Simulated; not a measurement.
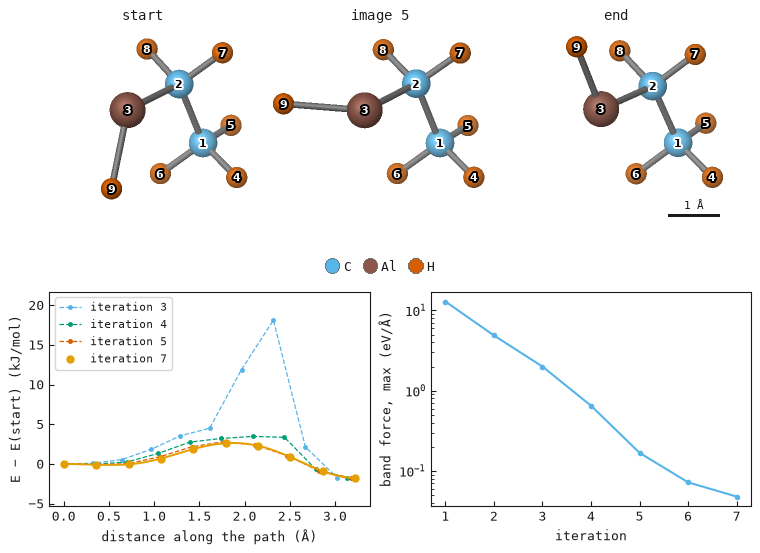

NEB run on C$_{2}$H$_{6}$Al (multiplicity 2). Images are numbered from 0 (start) to 9 (end). The plot follows the band through its iterations. The picture is a ball-and-stick view, seen from a free direction.

Method: UKS BHLYP-D4/def2-SVP. Settings: 8 movable images; no climbing image; force threshold 0.05 eV/Å; iteration limit 60; starting path through a guess of the saddle point.

How did the profile develop, and is the result final?

Answer. The run is converged, with reservations. The band converged in 7 iterations. The largest component of the band force went from 13 to 0.048 eV/Å. No image climbed, so unless symmetry puts the highest image on the saddle point, the true maximum along this path can be higher. So low a barrier is close to what the force threshold can resolve. The first iteration put the highest image at 249.50 kJ/mol. Forward barrier 2.61 kJ/mol, backward barrier 4.37 kJ/mol, with image 5 at the top; the reaction energy is −1.76 kJ/mol.

Cost: 97 s on 2 threads of Intel(R) Xeon(R) Platinum 8488C (Sapphire Rapids), on a shared host, peak memory 0.2 GiB.
